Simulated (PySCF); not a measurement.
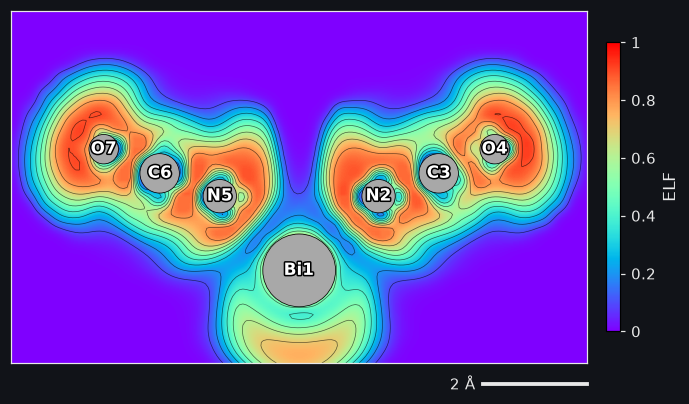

*C₂BiN₂O₂ (charge +1). Electron localisation function on the molecular plane. Grey discs cover the atomic cores.*

Core potentials replace the inner electrons of Bi.

Method: PySCF, RKS TPSS, Bi def2-SVP with ECP60, N def2-SVP, C def2-SVP, O def2-SVP; non-relativistic Hamiltonian with scalar-relativistic core potentials where named; density fitting.

```xyz
7

Bi    0.1960   -1.4448    0.0000
N     0.0052   -0.0385    1.5177
C    -0.0534    0.3935    2.6677
O    -0.1155    0.8516    3.7381
N     0.0052   -0.0385   -1.5177
C    -0.0534    0.3935   -2.6677
O    -0.1155    0.8516   -3.7381
```

Question: What do the fields say about this system?

Answer:
- The plane passes through Bi, N, C and O nuclei.
- C–O (1.17 Å): the ELF peaks at about 0.80 between the atoms; a multiple bond.
- C–N (1.23 Å): the ELF peaks at about 0.85 between the atoms: a short, multiple covalent bond.
- Bi–N (2.08 Å): the ELF peaks at about 0.85 in the valence shell of N, 0.6 Å from its nucleus, and drops to about 0.20 between the two atoms.
- The ELF also peaks beside N5, O7 and O4, away from the bonds: lone-pair regions.

Timing: the PySCF run behind this (7 atoms in its input) took 28 s of wall time on 2 threads of Arm Neoverse V1. The host was shared with other jobs.
